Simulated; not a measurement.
NaSiHClF: single-point calculation

The run: single-point calculation of NaSiHClF, SMILES F[SiH].[Na][Cl]. Method and program: r2SCAN50/6-31G*, RKS.

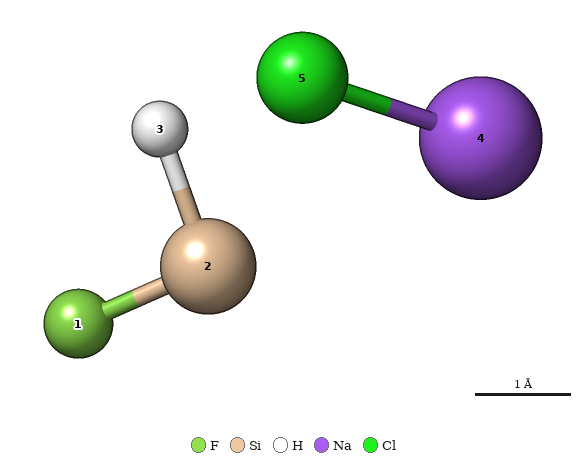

*The input geometry (ball-and-stick view, seen at an oblique angle; atoms are numbered from 1 in the order of the input). Sticks mark near contacts.*

Bond lengths as drawn: Cl–Na 2.36 Å, F–Si 1.61 Å and H–Si 1.54 Å.

### Input
```yaml
crystal:
  periodic: [false, false, false]
  atoms:
    - {symbol: F, position_ang: [-1.086530, 0.046000, -0.597900]}
    - {symbol: Si, position_ang: [0.190470, 0.651000, 0.178200]}
    - {symbol: H, position_ang: [0.896070, -0.697000, 0.419700]}
    - {symbol: Na, position_ang: [-1.079640, 0.966040, 5.053220]}
    - {symbol: Cl, position_ang: [-0.436640, -0.544380, 3.360860]}
basis:
  gaussian:
    orbitals: "6-31G*"
hamiltonian:
  xc: {name: r2SCAN50}
```

Machine: 1 thread of Intel Xeon @ 2.50GHz (Skylake/Cascade Lake), 189 GiB of memory available, shared host.

Launch command:
```bash
dft run run.yaml --threads 1 --pin off --max-ram 2610MiB --events-out events.jsonl --progress --plain --runs-dir runs
```

### Output
```
Functional definition: r2SCAN50
  name "r2SCAN50"
  parameter a = 0.5
  parameter k0 = 0.174
  parameter k1 = 0.065
  parameter a1 = 4.9479
  exchange = (1 - a)*r2scan_x(k0 = k0, k1 = k1, a1 = a1) + a*exact_x
  correlation = r2scan_c
648 factors; integrals over basis functions are off by at most 7.7e-4 eV
mean field evaluation 1: about -27542.8625 eV, gradient 3.2e1 eV
mean field evaluation 2: about -27543.1608 eV, gradient 3.4e1 eV
mean field evaluation 4: about -27545.0219 eV, gradient 7.5e-1 eV
mean field evaluation 8: about -27545.1645 eV, gradient 4.7e-2 eV
mean field evaluation 16: about -27545.1646 eV, gradient 3.2e-5 eV
mean field -27545.16456545 eV, -1012.2661269971 hartree, gradient 3.2e-5 eV, S^2 0.000000; 0 other end points of the search recorded, 0 dependent functions left out
reference -27545.16458291 eV, -1012.2661276388 hartree; 26, 26 occupied and 48, 48 virtual orbitals, 648 factors
Total energy: -27545.16458291 eV, -1012.2661276388 hartree
```

### Results in brief

```json
{"quantity": "outcome", "value": "converged"}
{"quantity": "total energy", "value": "−1012.266128 hartree"}
{"quantity": "basis functions", "value": "74"}
{"quantity": "SCF solution under orbital rotations", "value": "stable"}
{"quantity": "wall time", "value": "8.7 s"}
{"quantity": "peak memory", "value": "0.16 GiB"}
```
